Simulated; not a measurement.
# 1T-CdI₂ monolayer: electron bands

1T-CdI₂ monolayer, with a = 4.244 Å in the plane. These bands were calculated with the PBE functional (a plane-wave cutoff of 420 eV and 12 × 12 × 1 k-points). Zero is the top of the valence band.

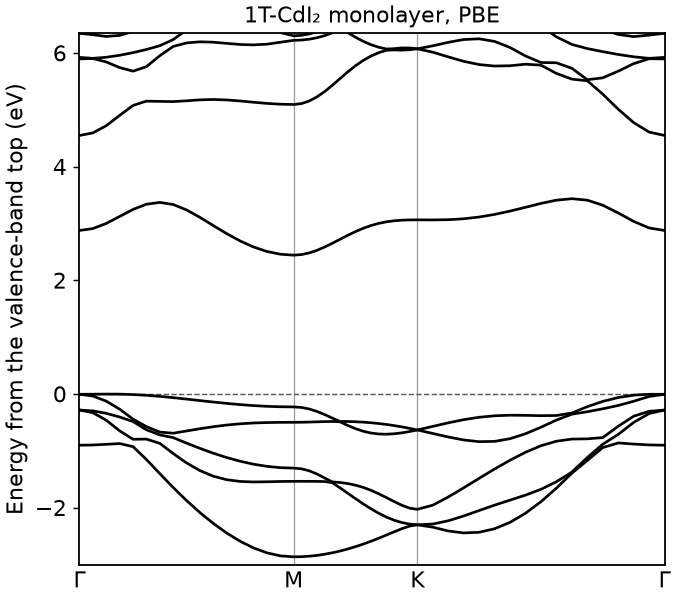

On the lines shown, the highest filled state is between Γ and M (about 12 % of the way from Γ), the lowest empty one at M. The gap between them is 2.44 eV and indirect; the smallest vertical gap is 2.67 eV, at M. The top valence bands (5 of them) reach down to −2.9 eV. Gaps from PBE tend to fall short of measured ones, often by a third or more. Spin–orbit coupling is left out.

The run (SCF, bands and DOS, PBE-D3(BJ), CdI2, 3 atoms, k-mesh 12×12×1, cutoff 420 eV) took 11 s on 2 threads of Intel Xeon 6975P-C (Granite Rapids), shared host.
